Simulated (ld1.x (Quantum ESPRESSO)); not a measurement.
**Pseudopotential generation for cerium: PAW, PBEsol**

Task: generate the file, and judge it by its errors in other configurations, its logarithmic derivatives, its ghosts and its cutoff.

Method: ld1.x (Quantum ESPRESSO) 7.5, PBEsol, scalar-relativistic.

### 1 The design

The settings as typed:

* element: cerium (Ce, Z = 58)
* type: PAW
* frozen core: [Kr] 4d10
* valence charge: 12
* reference configuration: 4f1 5s2 5p6 5d1 6s2 6p0
* partial waves: 5s (bound): rcut 2.00, rcutus 2.30 bohr; 6s (bound): rcut 2.00, rcutus 2.30 bohr; 5p (bound): rcut 2.30, rcutus 2.55 bohr; 6p (bound, empty): rcut 2.30, rcutus 2.55 bohr; 5d (bound): rcut 2.00, rcutus 2.60 bohr; 5d channel at 0.9 Ry: rcut 2.00, rcutus 2.60 bohr; 4f (bound): rcut 1.40, rcutus 1.95 bohr; 4f channel at -0.05 Ry: rcut 1.40, rcutus 1.95 bohr
* local potential: all-electron potential smoothed inside 2.30 bohr (lloc = -1)
* core correction: a·sin(br)/r model core inside 1.10 bohr
* augmentation charge: PSQ, inside the norm-conserving radii

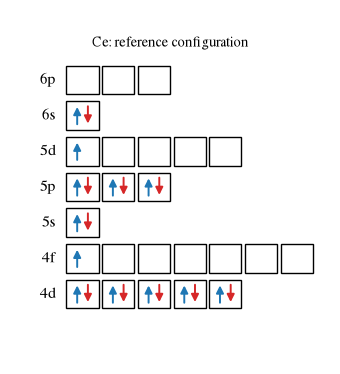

The outer shells as boxes. The arrows follow Hund's rule for the drawing; the calculation itself is spin-unpolarised.

The nodes and maxima of the atom's own shells, from an earlier all-electron run, set the scale for the radii.

All-electron outer shells of the reference configuration (PBEsol, scalar-relativistic, ld1.x):

| shell | level (eV) | outermost node (bohr) | outermost maximum (bohr) |
| --- | --- | --- | --- |
| 4p | -210.81 | 0.33 | 0.62 |
| 4d | -110.40 | 0.31 | 0.66 |
| 5s | -40.61 | 0.75 | 1.37 |
| 5p | -23.22 | 0.81 | 1.55 |
| 4f | -5.42 | – | 0.71 |
| 6s | -3.77 | 1.82 | 3.72 |
| 5d | -3.07 | 0.92 | 2.18 |
| 6p | -1.33 | 2.15 | 4.84 |

### 2 The generation run

File Ce.in:

```
 &input
   title='Ce', zed=58., rel=1, dft='PBESOL', iswitch=3,
   config='[Xe] 4f1 5d1 6s2 6p0',
   nld=4, rlderiv=2.85, eminld=-5.0, emaxld=5.0, deld=0.02
 /
 &inputp
   pseudotype=3, lpaw=.true., tm=.true., lloc=-1, rcloc=2.30,
   nlcc=.true., rcore=1.10,
   which_augfun='PSQ', rmatch_augfun_nc=.true.,
   file_pseudopw='Ce.UPF', file_wfcaegen='ae.wfc', file_wfcncgen='nc.wfc', file_beta='beta', file_chi='chi', file_wfcusgen='us.wfc'
 /
8
5S  1  0   2.00   0.00  2.00  2.30  0.0
6S  2  0   2.00   0.00  2.00  2.30  0.0
5P  2  1   6.00   0.00  2.30  2.55  0.0
6P  3  1   0.00   0.00  2.30  2.55  0.0
5D  3  2   1.00   0.00  2.00  2.60  0.0
5D  3  2   0.00   0.90  2.00  2.60  0.0
4F  4  3   1.00   0.00  1.40  1.95  0.0
4F  4  3   0.00  -0.05  1.40  1.95  0.0
 &test
   configts(1)='4f1 5s2 5p6 5d1 6s2 6p0'
 /
```

On the command line:

```
$ ld1.x < Ce.in > Ce.out
```

The output, Ce.out (without the banner and most projector matrices):

```text
     Program LD1 v.7.5
     --------------------------- All-electron run ----------------------------

     Ce
     scalar relativistic calculation

     atomic number is 58.00
     dft =PBESOL   lsd =0 sic =0 latt =0  beta=0.20 tr2=1.0E-14
     Exchange-correlation= PBESOL
                           (   1   4  10   8   0   0   0)
     mesh =1255 r(mesh) = 100.94310 a.u. xmin = -7.00 dx = 0.01250
     1 Ry =  13.60569312 eV, c = 137.03599908

     n l     nl                  e(Ry)          e(Ha)          e(eV)
     1 0     1S 1( 2.00)     -2958.5321     -1479.2660    -40252.8793
     2 0     2S 1( 2.00)      -473.7268      -236.8634     -6445.3818
     2 1     2P 1( 6.00)      -424.3235      -212.1617     -5773.2149
     3 0     3S 1( 2.00)      -101.9939       -50.9970     -1387.6982
     3 1     3P 1( 6.00)       -86.2843       -43.1422     -1173.9581
     4 0     4S 1( 2.00)       -20.6234       -10.3117      -280.5954
     4 1     4P 1( 6.00)       -15.4944        -7.7472      -210.8116
     3 2     3D 1(10.00)       -63.9573       -31.9787      -870.1839
     5 0     5S 1( 2.00)        -2.9850        -1.4925       -40.6124
     5 1     5P 1( 6.00)        -1.7070        -0.8535       -23.2247
     4 2     4D 1(10.00)        -8.1141        -4.0570      -110.3976
     4 3     4F 1( 1.00)        -0.3986        -0.1993        -5.4230
     5 2     5D 1( 1.00)        -0.2259        -0.1129        -3.0729
     6 0     6S 1( 2.00)        -0.2771        -0.1385        -3.7700
     6 1     6P 1( 0.00)        -0.0981        -0.0490        -1.3343

     final scf error:  4.6E-15 reached in  33 iterations

     Etot =  -17714.199227 Ry,   -8857.099613 Ha, -241013.958599 eV

     Ekin =   18774.876863 Ry,    9387.438431 Ha,  255445.213020 eV
     Encl =  -42917.060085 Ry,  -21458.530043 Ha, -583916.349258 eV
     Eh   =    6839.617506 Ry,    3419.808753 Ha,   93057.736867 eV
     Exc  =    -411.633511 Ry,    -205.816755 Ha,   -5600.559228 eV

     normalization and overlap integrals

     s(1S/1S) =  1.000000  <r> =   0.0246  <r2> =    0.0008  r(max) =   0.0158
     s(2S/2S) =  1.000000  <r> =   0.1052  <r2> =    0.0131  r(max) =   0.0887
     s(2P/2P) =  1.000000  <r> =   0.0924  <r2> =    0.0104  r(max) =   0.0717
     s(3S/3S) =  1.000000  <r> =   0.2788  <r2> =    0.0888  r(max) =   0.2534
     s(3P/3P) =  1.000000  <r> =   0.2768  <r2> =    0.0888  r(max) =   0.2502
     s(4S/4S) =  1.000000  <r> =   0.6375  <r2> =    0.4584  r(max) =   0.5928
     s(4P/4P) =  1.000000  <r> =   0.6750  <r2> =    0.5180  r(max) =   0.6154
     s(3D/3D) =  1.000000  <r> =   0.2537  <r2> =    0.0758  r(max) =   0.2049
     s(5S/5S) =  1.000000  <r> =   1.5165  <r2> =    2.5839  r(max) =   1.3697
     s(5P/5P) =  1.000000  <r> =   1.7596  <r2> =    3.5105  r(max) =   1.5520
     s(4D/4D) =  1.000000  <r> =   0.7445  <r2> =    0.6428  r(max) =   0.6551
     s(4F/4F) =  1.000000  <r> =   1.1046  <r2> =    1.6254  r(max) =   0.7061
     s(5D/5D) =  1.000000  <r> =   2.9501  <r2> =   10.5232  r(max) =   2.1751
     s(6S/6S) =  1.000000  <r> =   4.3238  <r2> =   21.1457  r(max) =   3.7231
     s(6P/6P) =  1.000000  <r> =   5.8520  <r2> =   39.2808  r(max) =   4.8407

     ------------------------ End of All-electron run ------------------------

     --------------------- Generating PAW atomic setup --------------------

      Generating local potential from pseudized AE potential:
      Matching radius rcloc =   2.3000

      Local pseudo, rcloc= 2.315 Estimated cut-off energy=     4.68 Ry

      Computing core charge for nlcc:

       r > 1.11 : true rho core
       r < 1.11 : rho core = a sin(br)/r    a=  15.29  b=   2.45

      Integrated core pseudo-charge :   8.72
      Wfc-us  5S rcutus= 2.315  Estimated cut-off energy=    10.20 Ry
      Wfc-us  6S rcutus= 2.315  Estimated cut-off energy=    20.25 Ry
      Wfc-us  5P rcutus= 2.559  Estimated cut-off energy=    12.89 Ry
      Wfc-us  6P rcutus= 2.559  Estimated cut-off energy=    23.15 Ry
      Wfc-us  5D rcutus= 2.624  Estimated cut-off energy=    16.44 Ry
      Wfc-us  5D rcutus= 2.624  Estimated cut-off energy=    21.51 Ry
      Wfc-us  4F rcutus= 1.944  Estimated cut-off energy=    42.36 Ry
      Wfc-us  4F rcutus= 1.944  Estimated cut-off energy=    52.63 Ry

     Required augmentation: PSQ   radius:    2.600000

     Q pseudized with Bessel functions
     Expected ecutrho=     283.6581 due to l1=  3   l2=  3

     Estimated PAW energy = -474.839004 Ryd

     The PAW screened D coefficients
     5.98221     2.48656     0.00000     0.00000     0.00000     0.00000
     0.00000     0.00000
     2.48656     0.99260     0.00000     0.00000     0.00000     0.00000
     0.00000     0.00000
     0.00000     0.00000     0.81832     0.50847     0.00000     0.00000
     0.00000     0.00000
     0.00000     0.00000     0.50847     0.17893     0.00000     0.00000
     0.00000     0.00000
     0.00000     0.00000     0.00000     0.00000     0.14333     0.13673
     0.00000     0.00000
     0.00000     0.00000     0.00000     0.00000     0.13673     0.13934
     0.00000     0.00000
     0.00000     0.00000     0.00000     0.00000     0.00000     0.00000
    -1.42463    -0.71201
     0.00000     0.00000     0.00000     0.00000     0.00000     0.00000
    -0.71201    -0.35778

     The PAW descreened D coefficients (US)
    -0.07642    -0.30696     0.00000     0.00000     0.00000     0.00000
     0.00000     0.00000
    -0.30696    -0.24464     0.00000     0.00000     0.00000     0.00000
     0.00000     0.00000
     0.00000     0.00000     0.44731    -0.06414     0.00000     0.00000
     0.00000     0.00000
     0.00000     0.00000    -0.06414    -0.31031     0.00000     0.00000
     0.00000     0.00000
     0.00000     0.00000     0.00000     0.00000     0.14178     0.13889
     0.00000     0.00000
     0.00000     0.00000     0.00000     0.00000     0.13889     0.13975
     0.00000     0.00000
     0.00000     0.00000     0.00000     0.00000     0.00000     0.00000
     4.53713     2.65083
     0.00000     0.00000     0.00000     0.00000     0.00000     0.00000
     2.65083     1.54386

     ------------------- End of pseudopotential generation -------------------

     [... the all-electron block is printed once more ...]


     Computing logarithmic derivative in   2.84575
     Computing logarithmic derivative in   2.84575
     Computing the partial wave expansion
     R is outside the sphere for l=    0 j= 0.00
     R is outside the sphere for l=    0 j= 0.00
     R is outside the sphere for l=    1 j= 0.00
     R is outside the sphere for l=    1 j= 0.00
     R is outside the sphere for l=    2 j= 0.00
     R is outside the sphere for l=    2 j= 0.00
     R is outside the sphere for l=    3 j= 0.00
     R is outside the sphere for l=    3 j= 0.00

     ---------------------- Testing the pseudopotential ----------------------

     Ce
     scalar relativistic calculation

     atomic number is 58.00   valence charge is 12.00
     dft = SLA  PW   PSX  PSC   lsd =0 sic =0 latt =0  beta=0.20 tr2=1.0E-14
     mesh =1255 r(mesh) = 100.94310 xmin = -7.00 dx = 0.01250

     n l     nl             e AE (Ry)        e PS (Ry)    De AE-PS (Ry)
     4 3     4F   1( 1.00)       -0.39859       -0.39850       -0.00008
     1 0     5S   1( 2.00)       -2.98496       -2.98492       -0.00004
     2 1     5P   1( 6.00)       -1.70699       -1.70696       -0.00003
     3 2     5D   1( 1.00)       -0.22586       -0.22584       -0.00001
     2 0     6S   1( 2.00)       -0.27709       -0.27708       -0.00001
     3 1     6P   1( 0.00)       -0.09807       -0.09807       -0.00000

     eps = 1.0E-14  iter = 23

     Etot =  -17714.199227 Ry,   -8857.099613 Ha, -241013.958599 eV
     Etotps =  -474.839000 Ry,    -237.419500 Ha,   -6460.513715 eV

     Ekin =     139.089176 Ry,      69.544588 Ha,    1892.404639 eV
     Encl =    -265.289348 Ry,    -132.644674 Ha,   -3609.445463 eV
     Ehrt =      62.994775 Ry,      31.497387 Ha,     857.087572 eV
     Ecxc =    -411.633602 Ry,    -205.816801 Ha,   -5600.560464 eV
     (Ecc =     -14.984425 Ry,      -7.492212 Ha,    -203.873484 eV)

     ---------------------- End of pseudopotential test ----------------------
```

It took 3.3 s on 1 thread of Neoverse-V1, shared host. (Generation and the later configuration tests together.)

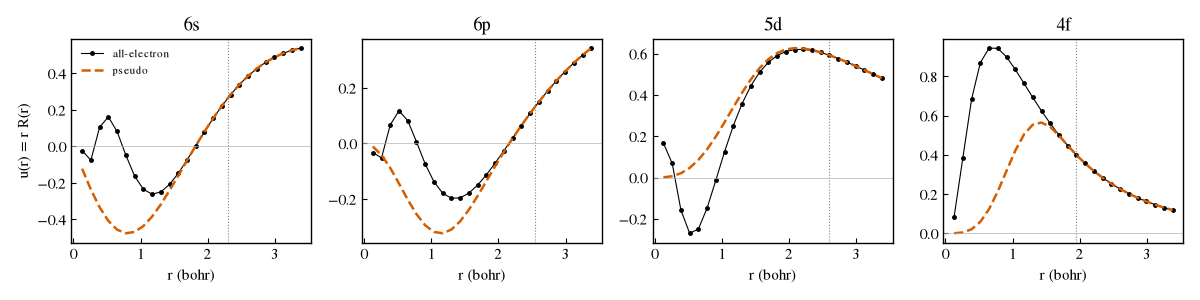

Bound waves of the atom and their pseudo partners (6s, 6p, 5d, 4f), with the matching radii dotted. The curves join 26 sampled radii, too few to resolve the innermost nodes.

### 3 Configuration tests

File Ce.test.in:

```
 &input
   title='Ce', zed=58., rel=1, dft='PBESOL', iswitch=2,
   config='[Xe] 4f1 5d1 6s2 6p0'
 /
 &test
   file_pseudo='Ce.UPF', nconf=8,
   configts(1)='4f1 5s2 5p6 5d1 6s2 6p0',
   configts(2)='4f1 5s2 5p6 5d1 6s1 6p0',
   configts(3)='4f1 5s2 5p6 5d1 6s0 6p0',
   configts(4)='4f1 5s2 5p6 5d0 6s0 6p0',
   configts(5)='4f1 5s2 5p6 5d2 6s0 6p0',
   configts(6)='4f1 5s2 5p6 5d0 6s2 6p0',
   configts(7)='4f1 5s2 5p6 5d1 6s1.5 6p0',
   configts(8)='4f1 5s2 5p6 5d2 6s1 6p0'
 /
```

On the command line:

```
$ ld1.x < Ce.test.in > Ce.test.out
```

Ce.test.out, the pseudopotential blocks:

```text
     ---------------------- Testing the pseudopotential ----------------------

     Ce
     scalar relativistic calculation

     atomic number is 58.00   valence charge is 12.00
     dft =SLA  PW   PSX  PSC   lsd =0 sic =0 latt =0  beta=0.20 tr2=1.0E-14
     mesh =1255 r(mesh) = 100.94310 xmin = -7.00 dx = 0.01250

     n l     nl             e AE (Ry)        e PS (Ry)    De AE-PS (Ry)
     4 3     4F   1( 1.00)       -0.39859       -0.39850       -0.00008
     1 0     5S   1( 2.00)       -2.98496       -2.98492       -0.00004
     2 1     5P   1( 6.00)       -1.70699       -1.70696       -0.00003
     3 2     5D   1( 1.00)       -0.22586       -0.22584       -0.00001
     2 0     6S   1( 2.00)       -0.27709       -0.27708       -0.00001
     3 1     6P   1( 0.00)       -0.09807       -0.09807       -0.00000

     eps = 9.5E-15  iter = 19

     Etot =  -17714.199227 Ry,   -8857.099613 Ha, -241013.958600 eV
     Etotps =  -474.839001 Ry,    -237.419501 Ha,   -6460.513733 eV

     Ekin =     139.089173 Ry,      69.544587 Ha,    1892.404606 eV
     Encl =    -265.289348 Ry,    -132.644674 Ha,   -3609.445453 eV
     Ehrt =      62.994775 Ry,      31.497388 Ha,     857.087578 eV
     Ecxc =    -411.633602 Ry,    -205.816801 Ha,   -5600.560463 eV
     (Ecc =     -14.984425 Ry,      -7.492212 Ha,    -203.873484 eV)

     ---------------------- End of pseudopotential test ----------------------

     ---------------------- Testing the pseudopotential ----------------------

     Ce
     [...]
     n l     nl             e AE (Ry)        e PS (Ry)    De AE-PS (Ry)
     4 3     4F   1( 1.00)       -0.83377       -0.83465        0.00088
     1 0     5S   1( 2.00)       -3.42029       -3.42053        0.00025
     2 1     5P   1( 6.00)       -2.14109       -2.14125        0.00016
     3 2     5D   1( 1.00)       -0.63096       -0.63100        0.00004
     2 0     6S   1( 1.00)       -0.62599       -0.62605        0.00006
     3 1     6P   1( 0.00)       -0.39981       -0.39980       -0.00000

     eps = 9.0E-15  iter = 11

     Etot =  -17713.750676 Ry,   -8856.875338 Ha, -241007.855756 eV
     Etotps =  -474.390334 Ry,    -237.195167 Ha,   -6454.409305 eV
     dEtot_ae =       0.448551 Ry
     dEtot_ps =       0.448667 Ry,   Delta E=      -0.000116 Ry

     [...]
     ---------------------- End of pseudopotential test ----------------------

     ---------------------- Testing the pseudopotential ----------------------

     Ce
     [...]
     n l     nl             e AE (Ry)        e PS (Ry)    De AE-PS (Ry)
     4 3     4F   1( 1.00)       -1.33911       -1.33998        0.00086
     1 0     5S   1( 2.00)       -3.92501       -3.92509        0.00009
     2 1     5P   1( 6.00)       -2.64163       -2.64163       -0.00000
     3 2     5D   1( 1.00)       -1.08906       -1.08897       -0.00009
     2 0     6S   1( 0.00)       -1.00138       -1.00115       -0.00022
     3 1     6P   1( 0.00)       -0.72863       -0.72854       -0.00009

     eps = 5.1E-15  iter = 17

     Etot =  -17712.939444 Ry,   -8856.469722 Ha, -240996.818376 eV
     Etotps =  -473.578957 Ry,    -236.789479 Ha,   -6443.369961 eV
     dEtot_ae =       1.259783 Ry
     dEtot_ps =       1.260044 Ry,   Delta E=      -0.000261 Ry

     [...]
     ---------------------- End of pseudopotential test ----------------------

     ---------------------- Testing the pseudopotential ----------------------

     Ce
     [...]
     n l     nl             e AE (Ry)        e PS (Ry)    De AE-PS (Ry)
     4 3     4F   1( 1.00)       -2.10925       -2.10884       -0.00041
     1 0     5S   1( 2.00)       -4.68301       -4.68279       -0.00022
     2 1     5P   1( 6.00)       -3.37682       -3.37669       -0.00013
     3 2     5D   1( 0.00)       -1.73585       -1.73581       -0.00004
     2 0     6S   1( 0.00)       -1.50786       -1.50661       -0.00125
     3 1     6P   1( 0.00)       -1.17120       -1.17106       -0.00014

     eps = 7.0E-15  iter = 15

     Etot =  -17711.532899 Ry,   -8855.766449 Ha, -240977.681355 eV
     Etotps =  -472.172391 Ry,    -236.086195 Ha,   -6424.232649 eV
     dEtot_ae =       2.666328 Ry
     dEtot_ps =       2.666611 Ry,   Delta E=      -0.000282 Ry

     [...]
     ---------------------- End of pseudopotential test ----------------------

     ---------------------- Testing the pseudopotential ----------------------

     Ce
     [...]
     n l     nl             e AE (Ry)        e PS (Ry)    De AE-PS (Ry)
     4 3     4F   1( 1.00)       -0.68014       -0.68230        0.00216
     1 0     5S   1( 2.00)       -3.26811       -3.26837        0.00026
     2 1     5P   1( 6.00)       -1.99960       -1.99966        0.00007
     3 2     5D   1( 2.00)       -0.52847       -0.52836       -0.00011
     2 0     6S   1( 0.00)       -0.55525       -0.55532        0.00007
     3 1     6P   1( 0.00)       -0.34554       -0.34551       -0.00003

     eps = 5.1E-15  iter = 19

     Etot =  -17713.739489 Ry,   -8856.869744 Ha, -241007.703547 eV
     Etotps =  -474.378889 Ry,    -237.189445 Ha,   -6454.253591 eV
     dEtot_ae =       0.459738 Ry
     dEtot_ps =       0.460112 Ry,   Delta E=      -0.000374 Ry

     [...]
     ---------------------- End of pseudopotential test ----------------------

     ---------------------- Testing the pseudopotential ----------------------

     Ce
     [...]
     n l     nl             e AE (Ry)        e PS (Ry)    De AE-PS (Ry)
     4 3     4F   1( 1.00)       -1.00029       -1.00010       -0.00019
     1 0     5S   1( 2.00)       -3.58254       -3.58271        0.00017
     2 1     5P   1( 6.00)       -2.29062       -2.29092        0.00030
     3 2     5D   1( 0.00)       -0.73778       -0.73806        0.00028
     2 0     6S   1( 2.00)       -0.69441       -0.69450        0.00009
     3 1     6P   1( 0.00)       -0.45058       -0.45064        0.00007

     eps = 5.1E-15  iter = 18

     Etot =  -17713.726953 Ry,   -8856.863476 Ha, -241007.532981 eV
     Etotps =  -474.366664 Ry,    -237.183332 Ha,   -6454.087261 eV
     dEtot_ae =       0.472274 Ry
     dEtot_ps =       0.472337 Ry,   Delta E=      -0.000063 Ry

     [...]
     ---------------------- End of pseudopotential test ----------------------

     ---------------------- Testing the pseudopotential ----------------------

     Ce
     [...]
     n l     nl             e AE (Ry)        e PS (Ry)    De AE-PS (Ry)
     4 3     4F   1( 1.00)       -0.60641       -0.60680        0.00039
     1 0     5S   1( 2.00)       -3.19293       -3.19303        0.00010
     2 1     5P   1( 6.00)       -1.91462       -1.91467        0.00006
     3 2     5D   1( 1.00)       -0.42070       -0.42071        0.00001
     2 0     6S   1( 1.50)       -0.44719       -0.44722        0.00003
     3 1     6P   1( 0.00)       -0.24410       -0.24410       -0.00001

     eps = 8.6E-15  iter = 17

     Etot =  -17714.018638 Ry,   -8857.009319 Ha, -241011.501569 eV
     Etotps =  -474.658371 Ry,    -237.329186 Ha,   -6458.056136 eV
     dEtot_ae =       0.180588 Ry
     dEtot_ps =       0.180630 Ry,   Delta E=      -0.000042 Ry

     [...]
     ---------------------- End of pseudopotential test ----------------------

     ---------------------- Testing the pseudopotential ----------------------

     Ce
     [...]
     n l     nl             e AE (Ry)        e PS (Ry)    De AE-PS (Ry)
     4 3     4F   1( 1.00)       -0.28180       -0.28329        0.00149
     1 0     5S   1( 2.00)       -2.86828       -2.86847        0.00018
     2 1     5P   1( 6.00)       -1.59879       -1.59882        0.00003
     3 2     5D   1( 2.00)       -0.15616       -0.15608       -0.00007
     2 0     6S   1( 1.00)       -0.23685       -0.23689        0.00005
     3 1     6P   1( 0.00)       -0.07611       -0.07610       -0.00001

     eps = 3.5E-15  iter = 32

     Etot =  -17714.132608 Ry,   -8857.066304 Ha, -241013.052204 eV
     Etotps =  -474.772181 Ry,    -237.386090 Ha,   -6459.604594 eV
     dEtot_ae =       0.066619 Ry
     dEtot_ps =       0.066820 Ry,   Delta E=      -0.000202 Ry

     [...]
     ---------------------- End of pseudopotential test ----------------------
```

Energies count from the reference configuration 4f1 5s2 5p6 5d1 6s2 6p0; the error is all-electron less pseudo.

```tsv
valence configuration	charge	ΔE all-electron (eV)	error AE − PS (meV)
4f1 5s2 5p6 5d1 6s1 6p0	+1	6.103	-1.6
4f1 5s2 5p6 5d1 6s0 6p0	+2	17.140	-3.6
4f1 5s2 5p6 5d0 6s0 6p0	+3	36.277	-3.8
4f1 5s2 5p6 5d2 6s0 6p0	+1	6.255	-5.1
4f1 5s2 5p6 5d0 6s2 6p0	+1	6.426	-0.9
4f1 5s2 5p6 5d1 6s1.5 6p0	+0.5	2.457	-0.6
4f1 5s2 5p6 5d2 6s1 6p0	0	0.906	-2.7
```

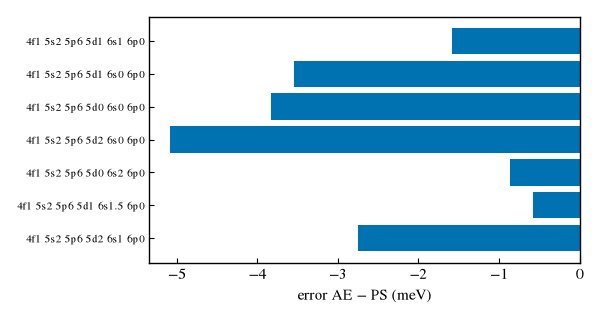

Error of the potential in each test configuration.

### 4 Logarithmic derivatives

Taken from the files of the generation run. The phase is arctan(r·u′/u) with u = r·R, unwrapped, with energies in Ry. A pole is an energy at which the radial function vanishes at the test radius. The pseudo phase is shifted by a multiple of π to meet the all-electron one at the reference energy. Levels narrower than the energy grid can be missing from the poles. Left out: s, where the overlap operator is not positive , so their phases aren't trusted. The last column is the largest difference on the grid between −1 and +1 Ry.

```tsv
channel	radius (bohr)	reference (Ry)	poles AE	poles PS	window around the reference with phases within 0.05 rad (Ry)	largest difference near zero (rad)
p	2.85	-0.10	-1.38, 4.93	-1.38	the whole range	0.004
d	2.85	-0.23	0.83	0.83	below 3.2	0.000
f	2.85	-0.40	-0.33, 3.66	-0.33, 3.75	the whole range	0.001
```

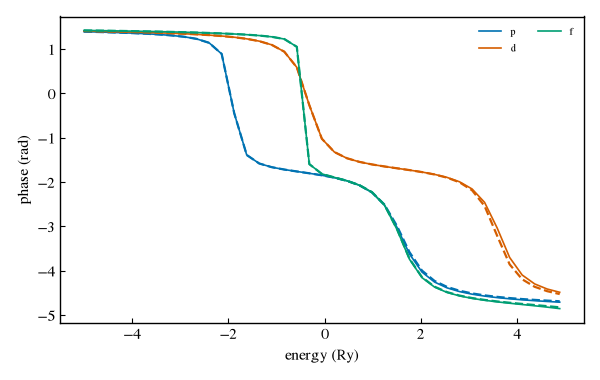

All-electron (solid) and pseudo (dashed) phases against energy.

### 5 Cutoff and ghost test in a Bessel basis

A separate test, outside the generator: the pseudo-atom's Hamiltonian at the reference potential is diagonalised in spherical Bessel functions j_l(qr) that vanish at 20 bohr, with q² up to the cutoff.

No cutoffs are read. The overlap operator is not positive in s (lowest eigenvalue -4.076), so the test is not defined there. The ghost test is not conclusive.

### 6 Outcome

| quantity | value |
| --- | --- |
| cutoffs | not determined |
| bound ghosts | not determined |
| largest test error (AE − PS) | -5.1 meV, for 4f1 5s2 5p6 5d2 6s0 6p0 |
| largest phase difference near zero energy, channels read | 0.004 rad |
| lowest eigenvalue of the overlap (Bessel basis) | -4.076 (s) |
| density cutoff estimated by the generator | 284 Ry |

What this shows: The overlap operator is not positive definite in s, so a plane-wave run would break down once the basis is large enough. By total energies transferability is good: the largest error is 5.1 meV on 6.3 eV, for 4f1 5s2 5p6 5d2 6s0 6p0. No cutoffs are read. Ghosts could not be judged. Near zero energy the phases of the channels with partial waves that could be evaluated agree within 0.004 rad. All of this concerns the isolated atom, not yet a solid.
